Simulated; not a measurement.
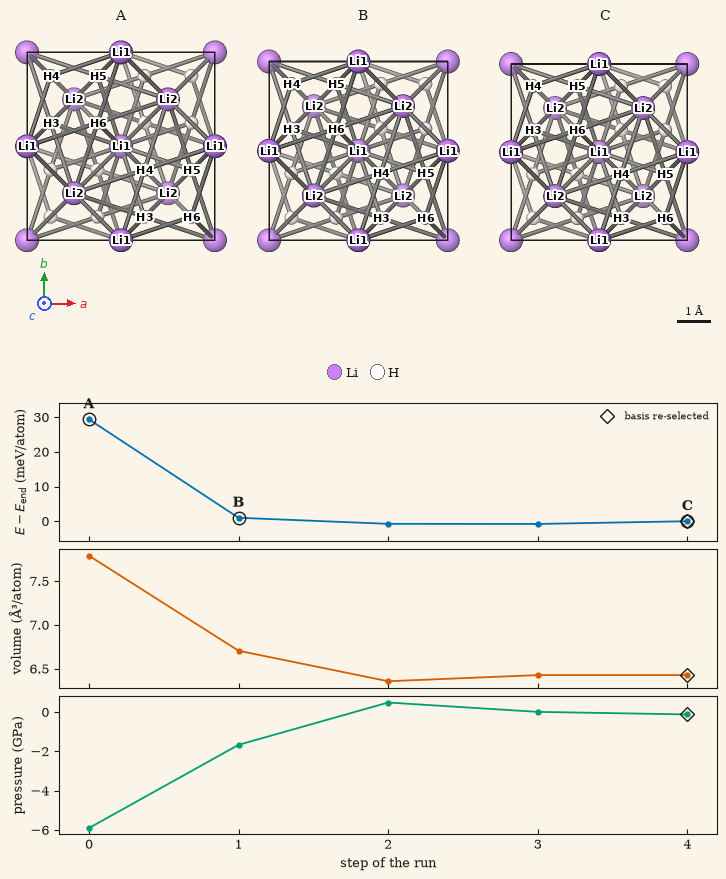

Frames of a relaxation of solid LiH2 (a generated structure, set up in Fd-3m) (coarse preliminary run), marked on the history of the run. Style: ball-and-stick. Shown: the conventional cell (4 times the calculation's cell), along the c axis. Lengths and directions refer to the drawn axes.

Method: DFT PBE, scalar-relativistic, plane waves, PAW.

The input:
```yaml
crystal:
  lattice:
    - [0.0, 2.85910099, 2.85910099]
    - [2.85910099, 0.0, 2.85910099]
    - [2.85910099, 2.85910099, 0.0]
  atoms:
    - { symbol: Li, position: [0.5, 0.5, 0.5] }
    - { symbol: Li, position: [0.75, 0.75, 0.75] }
    - { symbol: H, position: [0.125, 0.125, 0.125] }
    - { symbol: H, position: [0.625, 0.125, 0.125] }
    - { symbol: H, position: [0.125, 0.125, 0.625] }
    - { symbol: H, position: [0.125, 0.625, 0.125] }
basis:
  ecutwfc: 420
kpoints:
  mp_grid: { grid: [6, 6, 6] }
hamiltonian:
  xc: pbe
scf:
  occupations: { method: gaussian, width: 0.1 }
  lower_state_search: "off"
output:
  forces: true
  stress: true
  eigenvalues: true
relax:
  adjacent_minimum: "off"
  f_tol: 0.04
  max_steps: 70
  cell: { stress_tol: 0.4 }
```

Launched with:
```bash
dft run input.yaml --threads 1 --pin off --max-ram 2048MiB --backend cpu --events-out ev --progress --plain --runs-dir out
```

Q: What happens along the run?

A: Over 3 accepted moves (4 points after the start) the energy falls by 29.4 meV per atom. All forces vanish by symmetry, so only the cell relaxes. The pressure goes from −5.90 to −0.12 GPa. At 1 point the geometry stayed and the basis and grid were re-selected for the new cell (energy shift of 0.8 meV per atom at most each time). The atoms keep their places relative to the cell (all moves are under 0.005 Å). The drawn cell changes as follows: a = b = c 5.718 → 5.363 Å (−6.2 %); the volume changes by −17.5 %. Among the contacts that change: Li1–Li2 2.476 → 2.322 Å, Li1–H3 2.371 → 2.223 Å. The space group stays Fd-3m (No. 227). Energy changes below include the shifts from bases selected anew. From step 0 to 1: volume −13.9 %, energy −28.4 meV per atom. From step 1 to 4: volume −4.1 %, energy −1.0 meV per atom.

| step | E − E(0), meV/atom | pressure, GPa | volume, Å³/atom | note |
| --- | --- | --- | --- | --- |
| 0 | 0.00 | -5.90 | 7.791 |  |
| 1 | -28.39 | -1.67 | 6.706 |  |
| 2 | -30.14 | 0.49 | 6.358 |  |
| 3 | -30.17 | 0.01 | 6.428 |  |
| 4 | -29.39 | -0.12 | 6.428 | same geometry, new basis |

The PBE cell relaxation behind this (6 atoms in its input) took 3.2 s (wall time) on one thread of AMD EPYC 7R13 (Zen 3), with a peak memory of 0.31 GiB. The host was shared with other jobs. The program was a development build.
